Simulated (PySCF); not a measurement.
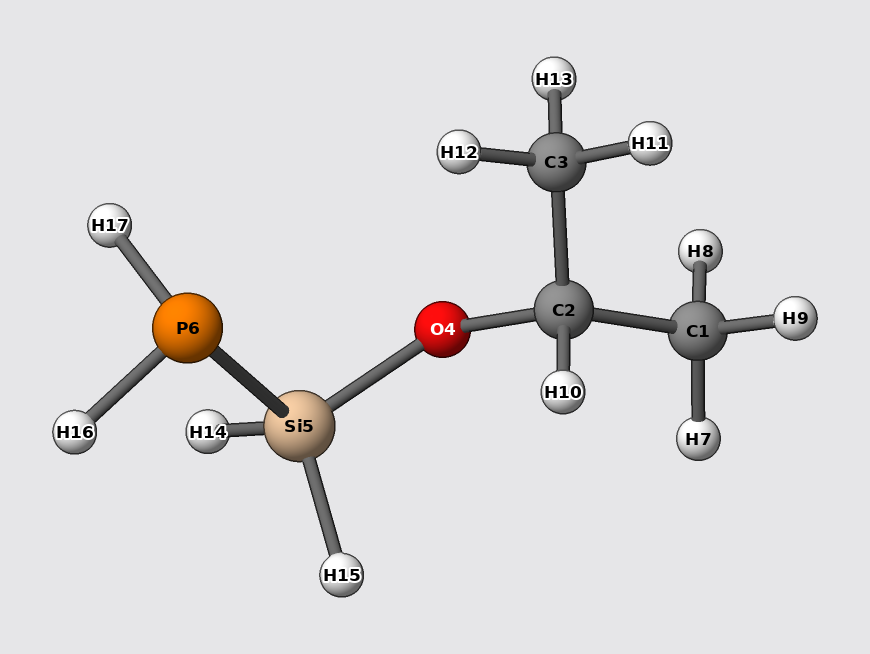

The questions are on isotropic NMR shieldings of the C atoms. The geometry was computed by an optimisation with PBE0-D3(BJ)/def2-SVP. No frequency run is at hand to confirm it as a minimum. Method: GIAO ωB97X-D/pcSseg-1 NMR shielding, non-relativistic, gas phase (PySCF 2.14.0).

List the isotropic NMR shieldings of the C atoms.

| atom | σ (ppm) |
| --- | --- |
| C1 | 157.7 |
| C2 | 115.9 |
| C3 | 157.3 |

Timing: the wB97X-D/pcSseg-1 NMR shielding run behind this (17 atoms in its input) needed 20 s on one thread (processor not recorded).
